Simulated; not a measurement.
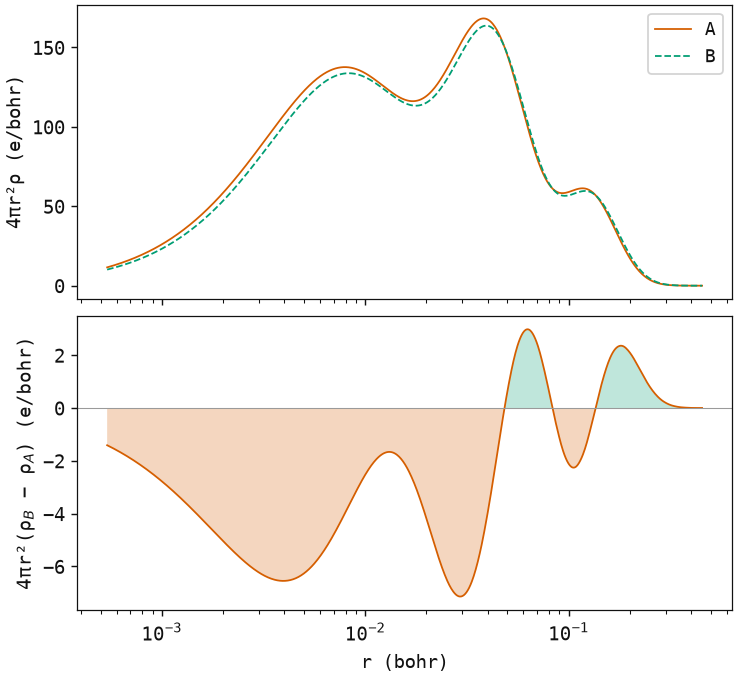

Two nuclei with the same 16 electrons, [Ne] 3s2 3p4 (high spin), were computed: Am⁷⁹⁺; Np⁷⁷⁺. Theory: scalar-relativistic Kohn-Sham, BLYP, spin-polarised, spherical densities, finite nucleus (computed with the in-house radial solver).

The plot shows both radial densities and the radial density of run B less that of run A; on the logarithmic r axis, areas aren't charges.

Which run is A and which is B? Where does the charge move?

Answer. A is Am⁷⁹⁺; B is Np⁷⁷⁺. B holds 0.28 electrons more than A where the difference is positive (most at r = 0.063 bohr) and 0.28 electrons fewer where it is negative (most at r = 0.029 bohr), with no net change. The larger nuclear charge draws every shell in.

Cost: two timed runs behind this took 0.14 s of wall time each, on one thread (processor not recorded).
